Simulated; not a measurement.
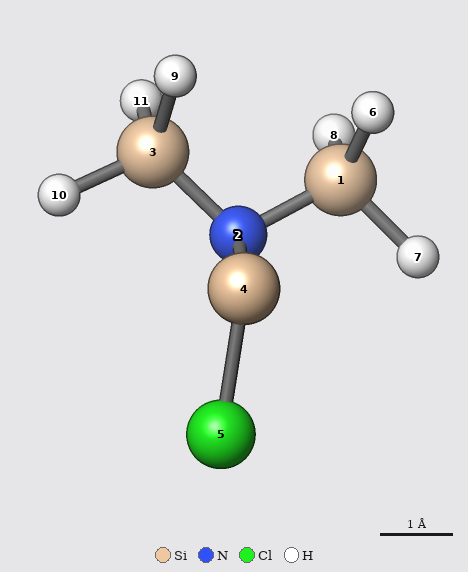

Starting structure of Si$_{3}$NH$_{6}$Cl (coarse preliminary run). The picture is a ball-and-stick view, seen at a tilt.

The start comes from a force field.

Computed with RKS PBE-D4/def2-SVP.

Input file:
```yaml
crystal:
  periodic: [false, false, false]
  atoms:
    - {symbol: Si, position_ang: [-1.272600, -0.396700, 0.581700]}
    - {symbol: N, position_ang: [-0.112500, 0.067900, -0.528300]}
    - {symbol: Si, position_ang: [1.356700, -0.474700, 0.014000]}
    - {symbol: Si, position_ang: [0.009400, 1.766100, -0.697900]}
    - {symbol: Cl, position_ang: [-0.430700, 2.253100, -2.660400]}
    - {symbol: H, position_ang: [-1.069400, 0.294400, 1.889400]}
    - {symbol: H, position_ang: [-2.603400, 0.128000, 0.071000]}
    - {symbol: H, position_ang: [-1.345900, -1.806600, 0.711900]}
    - {symbol: H, position_ang: [1.724600, 0.167400, 1.375000]}
    - {symbol: H, position_ang: [2.444200, -0.105900, -0.923800]}
    - {symbol: H, position_ang: [1.365000, -1.950100, 0.187900]}
basis:
  gaussian: {orbitals: def2-SVP}
hamiltonian: {xc: pbe, dispersion: d4}
relax: {f_tol: 0.03, max_steps: 200}
```

Where does the relaxation end?

Answer. H8 moves most after the best rigid fit: 1.67 Å. By element the largest moves are H 1.67 Å, Cl 1.53 Å, Si 1.36 Å, N 0.36 Å. Some distances before and after: Si1–Cl5 4.271 → 3.213 Å, Si1–Si3 2.691 → 3.061 Å, Si1–Si4 2.821 → 3.161 Å, Si3–Si4 2.710 → 3.029 Å. Among the angles between lasting bonds that change: Si1–N2–Si4 113.0° → 125.4°, Si3–N2–Si4 107.1° → 117.3°, Si1–N2–Si3 107.9° → 117.2°. After 22 accepted moves (23 points after the start) the energy has fallen by 37.4 kcal/mol. Largest force component: 4 eV/Å at the start, 0.02 eV/Å at the end. The line search rejected the trial step at point 19 of the run, counted from 0. The run took about 90 core-seconds on a shared host.

Step by step:

| step | E − E(0), kcal/mol | largest force component, eV/Å | note |
| --- | --- | --- | --- |
| 0 | 0.00 | 4.0230 |  |
| 1 | -15.11 | 1.9860 |  |
| 2 | -21.16 | 0.3499 |  |
| 3 | -22.48 | 0.4855 |  |
| 4 | -23.78 | 0.4920 |  |
| 5 | -25.42 | 0.4672 |  |
| 6 | -27.24 | 0.4300 |  |
| 7 | -28.95 | 0.4318 |  |
| 8 | -30.64 | 0.5857 |  |
| 9 | -32.41 | 0.6177 |  |
| 10 | -34.01 | 0.3245 |  |
| 11 | -34.97 | 0.1061 |  |
| 12 | -35.13 | 0.1856 |  |
| 13 | -35.29 | 0.1139 |  |
| 14 | -35.58 | 0.0531 |  |
| 15 | -35.78 | 0.2043 |  |
| 16 | -36.00 | 0.3409 |  |
| 17 | -36.40 | 0.2877 |  |
| 18 | -36.83 | 0.2906 |  |
| 19 | -36.63 | 0.6874 | rejected |
| 20 | -37.25 | 0.0803 |  |
| 21 | -37.33 | 0.0568 |  |
| 22 | -37.38 | 0.0432 |  |
| 23 | -37.39 | 0.0196 |  |

Final geometry:

```xyz
11

Si   -1.3762   -0.1699    0.4177
N     0.1776    0.2365   -0.3899
Si    1.6780   -0.3636    0.3739
Si    0.3431    1.1724   -1.8700
Cl   -1.7322    1.5610   -2.2653
H    -0.9926   -0.9636    1.6402
H    -2.1051    1.0654    0.8531
H    -2.2424   -1.0213   -0.4610
H     1.8201    0.1870    1.7651
H     2.8221    0.1040   -0.4829
H     1.6729   -1.8651    0.4394
```

After the run, drawn alike:

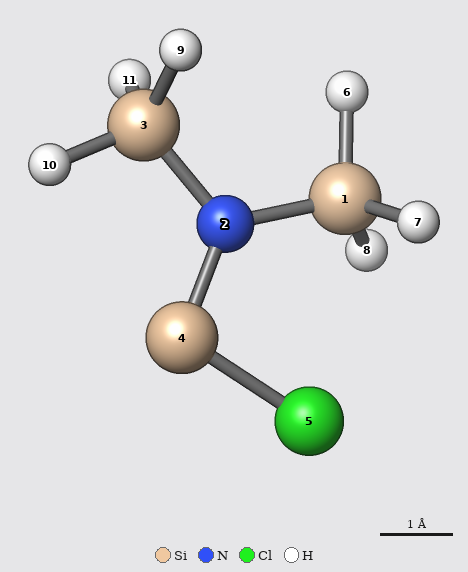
